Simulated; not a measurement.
Input

```
crystal:
  periodic: [false, false, false]
  atoms:
    - {symbol: F, position_ang: [1.659301, 1.225004, -0.397320]}
    - {symbol: F, position_ang: [-1.082119, -1.945762, -0.294989]}
    - {symbol: F, position_ang: [-0.877928, 1.493689, -0.812419]}
    - {symbol: S, position_ang: [0.393675, -1.419906, -0.842711]}
    - {symbol: Si, position_ang: [0.217410, 0.600016, -0.045061]}
basis:
  gaussian: {orbitals: def2-TZVPD}
output: {forces: true, orbitals: {seedname: orbitals}}
hamiltonian: {xc: pbe0}
total_charge: 0
magnetization: {spin_polarized: true, initial_magnetization: 1}
```

Launched as:

```sh
dft run input.yaml --threads 1 --pin off --max-ram 2610MiB --events-out events.jsonl --progress --plain --runs-dir runs
```

Geometry: B3LYP/6-31G*.

The calculation used isolated molecule in a Gaussian basis; Kohn-Sham density functional theory, functional PBE0.

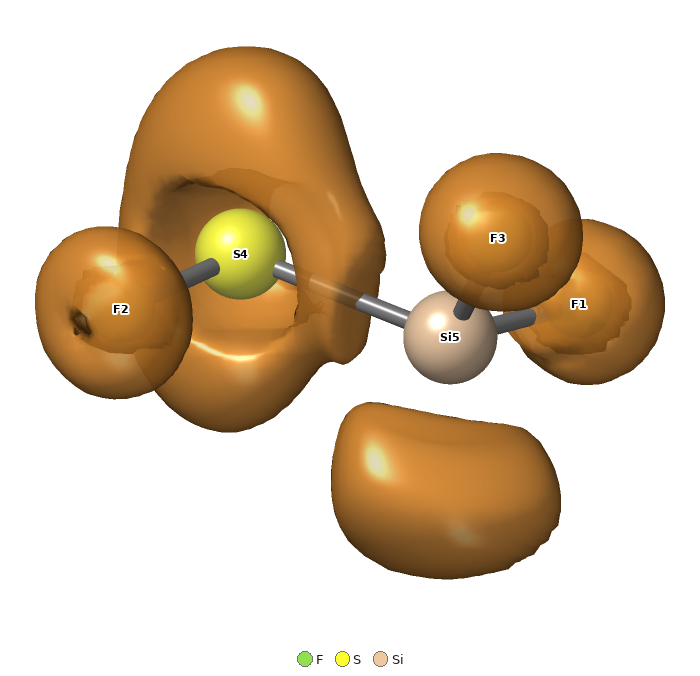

F₃SSi (SMILES FS[Si](F)F) (doublet). Isosurface of the ELF at 0.8 (orange), seen from one side. Core shells and regions of very low density are left out.

Question: Where are the electrons localised?

Answer: The ELF exceeds this value in one region on S in which the atom's valence shell and bonds are merged, one lobe on Si, pointing away from the bonds (non-bonding electrons) and three regions wrapped around F (its lone pairs, merged into a ring or cap).

Values along some short contacts:
Si–F (1.61 Å): the ELF peaks at about 0.85 in the valence shell of F, 0.6 Å from its nucleus, and is about 0.50 at the midpoint. S–F (1.66 Å): the ELF peaks at about 0.75 between the atoms (a shared but strongly polarised pair).

The run behind this (5 atoms in its input) took 11 s (wall time) on one thread of Intel Xeon 6975P-C (Granite Rapids). The host was shared, and the program was a development build.
